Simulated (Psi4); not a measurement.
# Single-point calculation of GeHF$_{2}$

GeHF$_{2}$, multiplicity 2, SMILES [F][GeH][F], computed with M06-L/cc-pVTZ, UKS (Psi4 1.11).

The geometry comes from this level: PBE0-D4/def2-TZVP.

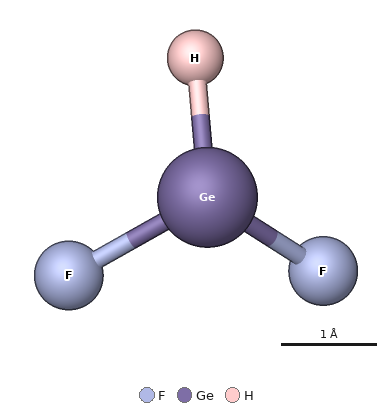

The structure as given in the input (ball-and-stick view, seen at a tilt). Sticks mark near contacts. Bond lengths as drawn: F–Ge 1.73 Å and Ge–H 1.56 Å.

**Input (calc.py)**
```python
import psi4

psi4.set_memory(1600000000)
psi4.set_num_threads(1)
psi4.core.set_output_file('f2geh.out', False)

mol = psi4.geometry("""
0 2
F     -0.250300    -0.050400     1.551900
Ge     0.499400    -0.086500    -0.009500
F     -0.446800    -1.234800    -0.896800
H      0.253200     1.311400    -0.665800
symmetry c1
""")

psi4.set_options({
    'reference': 'uks',
    'puream': True,
    'scf_type': 'pk',
    'dft_radial_points': 99,
    'dft_spherical_points': 590,
    'd_convergence': 0.0001,
    'e_convergence': 0.0001,
    'maxiter': 150,
})

result, w = psi4.energy('m06-l/cc-pVTZ', molecule=mol, return_wfn=True)
print(f'm06-l/cc-pVTZ energy: {result:.10f} Eh')
```

Machine: 1 thread of AMD EPYC (Zen 3), 16 GiB of memory available, shared host.

Launched with:
```bash
python calc.py
```

**Log**
```
=> Loading Basis Set <=

    Name: CC-PVTZ
    Role: ORBITAL
    Keyword: BASIS

         ---------------------------------------------------------
                                   SCF
                              UKS Reference
                        1 Threads,   1525 MiB Core
         ---------------------------------------------------------

  ==> Geometry <==

    Molecular point group: c1
    Full point group: C1

    Geometry (in Angstrom), charge = 0, multiplicity = 2:

       Center              X                  Y                   Z               Mass
    ------------   -----------------  -----------------  -----------------  -----------------
         F           -0.462188060081     0.210738424457     1.453848076324    18.998403162730
         GE           0.287511939919     0.174638424457    -0.107551923676    73.921177761000
         F           -0.658688060081    -0.973661575543    -0.994851923676    18.998403162730
         H            0.041311939919     1.572538424457    -0.763851923676     1.007825032230

  Running in c1 symmetry.

  Rotational constants: A =      0.53067  B =      0.23263  C =      0.16757 [cm^-1]
  Rotational constants: A =  15909.00696  B =   6974.04398  C =   5023.51507 [MHz]
  Nuclear repulsion =  206.082072780868685

  Charge       = 0
  Multiplicity = 2
  Electrons    = 51
  Nalpha       = 26
  Nbeta        = 25

  ==> Algorithm <==

  SCF Algorithm Type is PK.
  DIIS enabled.
  MOM disabled.
  Fractional occupation disabled.
  Guess Type is SAD.
  Energy threshold   = 1.00e-04
  Density threshold  = 1.00e-04
  Integral threshold = 1.00e-12

  ==> Primary Basis <==

  Basis Set: CC-PVTZ
    Blend: CC-PVTZ
    Number of shells: 41
    Number of basis functions: 117
    Number of Cartesian functions: 134
    Spherical Harmonics?: true
    Max angular momentum: 3

  ==> DFT Potential <==

   => LibXC <=

    Version 7.1.2

   => Composite Functional: M06-L <=

    M06-L Meta-GGA XC Functional

    Deriv               =              1
    GGA                 =           TRUE
    Meta                =           TRUE

    Exchange Hybrid     =          FALSE
    MP2 Hybrid          =          FALSE

   => Exchange Functionals <=

    1.0000   XC_MGGA_X_M06_L

   => Correlation Functionals <=

    1.0000   XC_MGGA_C_M06_L

   => LibXC Density Thresholds  <==

    XC_MGGA_C_M06_L:  1.00E-12
    XC_MGGA_X_M06_L:  1.00E-15

   => Molecular Quadrature <=

    Radial Scheme          =       TREUTLER
    Pruning Scheme         =           NONE
    Nuclear Scheme         =       TREUTLER

    Blocking Scheme        =         OCTREE
    BS radius alpha        =              1
    Pruning alpha          =              1
    Radial Points          =             99
    Spherical Points       =            590
    Total Points           =         224853
    Total Blocks           =           1704
    Max Points             =            256
    Max Functions          =            117
    Weights Tolerance      =       1.00E-15

  ==> Integral Setup <==

  Using in-core PK algorithm.
   Calculation information:
      Number of atoms:                   4
      Number of AO shells:              41
      Number of primitives:            179
      Number of atomic orbitals:       134
      Number of basis functions:       117

      Integral cutoff                 1.00e-12
      Number of threads:                 1

  Performing in-core PK
  Using 47658312 doubles for integral storage.
  We computed 354313 shell quartets total.
  Whereas there are 371091 unique shell quartets.

  ==> DiskJK: Disk-Based J/K Matrices <==

    J tasked:                  Yes
    K tasked:                   No
    wK tasked:                  No
    Memory [MiB]:             1029
    Schwarz Cutoff:          1E-12

  Cached 7.2% of DFT collocation blocks in 0.112 [GiB].

  Minimum eigenvalue in the overlap matrix is 3.2430223659E-03.
  Reciprocal condition number of the overlap matrix is 7.8163512983E-04.
    Using symmetric orthogonalization.

  ==> Pre-Iterations <==

  SCF Guess: Superposition of Atomic Densities via on-the-fly atomic UHF (no occupation information).

   -------------------------
    Irrep   Nso     Nmo
   -------------------------
     A        117     117
   -------------------------
    Total     117     117
   -------------------------

  ==> Iterations <==

                        Total Energy        Delta E     RMS |[F,P]|

   @UKS iter SAD: -2273.90060732821848   -2.27390e+03   0.00000e+00
   @UKS iter   1: -2276.29481748087255   -2.39421e+00   1.76203e-02 DIIS/ADIIS
   @UKS iter   2: -2275.01126127839825    1.28356e+00   3.19423e-02 DIIS/ADIIS
   @UKS iter   3: -2277.33013000068513   -2.31887e+00   2.02136e-03 DIIS/ADIIS
   @UKS iter   4: -2277.33403357165434   -3.90357e-03   1.54575e-03 DIIS/ADIIS
   @UKS iter   5: -2277.34392138622115   -9.88781e-03   2.77253e-04 DIIS/ADIIS
   @UKS iter   6: -2277.34430875170347   -3.87365e-04   5.78713e-05 DIIS
   @UKS iter   7: -2277.34433726736961   -2.85157e-05   1.31077e-05 DIIS
  Energy and wave function converged.

  ==> Post-Iterations <==

   Electrons on quadrature grid:
      Nalpha   =   26.0000001725 ; deviation = 1.725e-07
      Nbeta    =   25.0000002312 ; deviation = 2.312e-07
      Ntotal   =   51.0000004037 ; deviation = 4.037e-07

   @Spin Contamination Metric:   2.234678137E-03
   @S^2 Expected:                7.500000000E-01
   @S^2 Observed:                7.522346781E-01
   @S   Expected:                5.000000000E-01
   @S   Observed:                5.000000000E-01

    Orbital Energies [Eh]
    ---------------------

    Alpha Occupied:

       1A   -398.126843     2A    -49.724052     3A    -44.143785
       4A    -44.142925     5A    -44.142404     6A    -24.492097
       7A    -24.492090     8A     -6.271018     9A     -4.393161
      10A     -4.392868    11A     -4.389971    12A     -1.212582
      13A     -1.200787    14A     -1.182664    15A     -1.181944
      16A     -1.180724    17A     -1.138117    18A     -1.113712
      19A     -0.537519    20A     -0.428156    21A     -0.418139
      22A     -0.394464    23A     -0.371434    24A     -0.361516
      25A     -0.359656    26A     -0.230911

    Alpha Virtual:

      27A     -0.014011    28A     -0.001326    29A      0.050795
      30A      0.154398    31A      0.176439    32A      0.215305
      33A      0.224091    34A      0.241673    35A      0.248778
      36A      0.302771    37A      0.319260    38A      0.383532
      39A      0.459824    40A      0.697129    41A      0.707068
      42A      0.718632    43A      0.750986    44A      0.823748
      45A      0.859486    46A      0.876780    47A      0.890441
      48A      0.959253    49A      0.983896    50A      1.006193
      51A      1.084501    52A      1.091042    53A      1.103812
      54A      1.142784    55A      1.151595    56A      1.186668
      57A      1.197882    58A      1.264584    59A      1.293881
      60A      1.368096    61A      1.419510    62A      1.479388
      63A      1.533583    64A      1.772867    65A      1.910806
      66A      1.985818    67A      2.028438    68A      2.034998
      69A      2.081680    70A      2.230191    71A      2.392553
      72A      2.397863    73A      2.413939    74A      2.494309
      75A      2.798891    76A      2.909390    77A      3.289382
      78A      3.361686    79A      3.404027    80A      3.685945
      81A      3.704866    82A      3.992322    83A      4.030881
      84A      4.038457    85A      4.685575    86A      4.712815
      87A      4.737927    88A      4.740249    89A      4.842024
      90A      5.026106    91A      5.096195    92A      6.997859
      93A      7.004583    94A      7.012080    95A      7.016433
      96A      7.016647    97A      7.019734    98A      7.021278
      99A      7.033435   100A      7.044334   101A      7.048746
     102A      7.054223   103A      7.058667   104A      7.090746
     105A      7.091924   106A      8.389231   107A      8.401936
     108A      8.420525   109A      8.446608   110A      8.632133
     111A      8.636597   112A      8.660436   113A      8.679552
     114A      8.806228   115A      8.816582   116A     11.112660
     117A     11.270481

    Beta Occupied:

       1A   -398.125669     2A    -49.723776     3A    -44.142470
       4A    -44.142321     5A    -44.141585     6A    -24.489007
       7A    -24.489000     8A     -6.269693     9A     -4.391792
      10A     -4.390485    11A     -4.388622    12A     -1.209241
      13A     -1.196804    14A     -1.179256    15A     -1.178956
      16A     -1.177835    17A     -1.131348    18A     -1.107415
      19A     -0.522966    20A     -0.420007    21A     -0.405529
      22A     -0.384375    23A     -0.362997    24A     -0.357685
      25A     -0.348091

    Beta Virtual:

      26A     -0.182635    27A     -0.006893    28A      0.005179
      29A      0.059959    30A      0.152660    31A      0.168077
      32A      0.217030    33A      0.224076    34A      0.251143
      35A      0.260623    36A      0.308571    37A      0.325303
      38A      0.378864    39A      0.464754    40A      0.709996
      41A      0.720904    42A      0.729787    43A      0.755774
      44A      0.827578    45A      0.862660    46A      0.883048
      47A      0.898982    48A      0.968722    49A      1.007095
      50A      1.013809    51A      1.095982    52A      1.106960
      53A      1.114662    54A      1.155410    55A      1.167127
      56A      1.201849    57A      1.219205    58A      1.278323
      59A      1.304044    60A      1.374361    61A      1.429283
      62A      1.490833    63A      1.544935    64A      1.779175
      65A      1.912744    66A      1.990038    67A      2.033175
      68A      2.038718    69A      2.087411    70A      2.232725
      71A      2.399191    72A      2.406040    73A      2.423360
      74A      2.497999    75A      2.808855    76A      2.914782
      77A      3.300971    78A      3.420786    79A      3.460319
      80A      3.655677    81A      3.674489    82A      4.051008
      83A      4.088604    84A      4.098604    85A      4.701556
      86A      4.724869    87A      4.743188    88A      4.744017
      89A      4.853723    90A      5.034153    91A      5.103174
      92A      7.007025    93A      7.011468    94A      7.021551
      95A      7.024435    96A      7.024649    97A      7.026816
      98A      7.027620    99A      7.043929   100A      7.052388
     101A      7.059587   102A      7.066589   103A      7.069903
     104A      7.098397   105A      7.101376   106A      8.400342
     107A      8.411995   108A      8.430925   109A      8.457642
     110A      8.644112   111A      8.649694   112A      8.673877
     113A      8.689670   114A      8.819274   115A      8.828713
     116A     11.118389   117A     11.276825

    Final Occupation by Irrep:
              A
    DOCC [    25 ]
    SOCC [     1 ]
    NA   [    26 ]
    NB   [    25 ]

  @UKS Final Energy: -2277.34433726736961

   => Energetics <=

    Nuclear Repulsion Energy =            206.0820727808686854
    One-Electron Energy =               -3585.2431994762600880
    Two-Electron Energy =                1202.1961726711515439
    DFT Exchange-Correlation Energy =    -100.3793832431297233
    Empirical Dispersion Energy =           0.0000000000000000
    VV10 Nonlocal Energy =                  0.0000000000000000
    Total Energy =                      -2277.3443372673696103

  UHF NO Occupations:
  HONO-2 :   24  A 1.9998401
  HONO-1 :   25  A 1.9991907
  HONO-0 :   26  A 1.0000000
  LUNO+0 :   27  A 0.0008093
  LUNO+1 :   28  A 0.0001599
  LUNO+2 :   29  A 0.0000445
  LUNO+3 :   30  A 0.0000327

Computation Completed

Properties will be evaluated at   0.000000,   0.000000,   0.000000 [a0]

Properties computed using the SCF density matrix

 Multipole Moments:

 ------------------------------------------------------------------------------------
     Multipole            Electronic (a.u.)      Nuclear  (a.u.)        Total (a.u.)
 ------------------------------------------------------------------------------------

 L = 1.  Multiply by 2.5417464519 to convert [e a0] to [Debye]
 Dipole X            :          2.2774247           -1.5990694            0.6783553
 Dipole Y            :         -0.0368996            0.5568260            0.5199264
 Dipole Z            :         -0.1651509           -0.1408755           -0.3060264
 Magnitude           :                                                    0.9078224

 ------------------------------------------------------------------------------------

	total time  =         59 seconds =       0.98 minutes
```

**Standard output**
```
m06-l/cc-pVTZ energy: -2277.3443372674 Eh
```

**Results in brief**

- outcome: converged
- total energy: −2277.344337 hartree
- basis functions: 117
- ⟨S²⟩: 0.752
- dipole moment: 2.31 D
- wall time: 61 s
- peak memory: 1.5 GiB
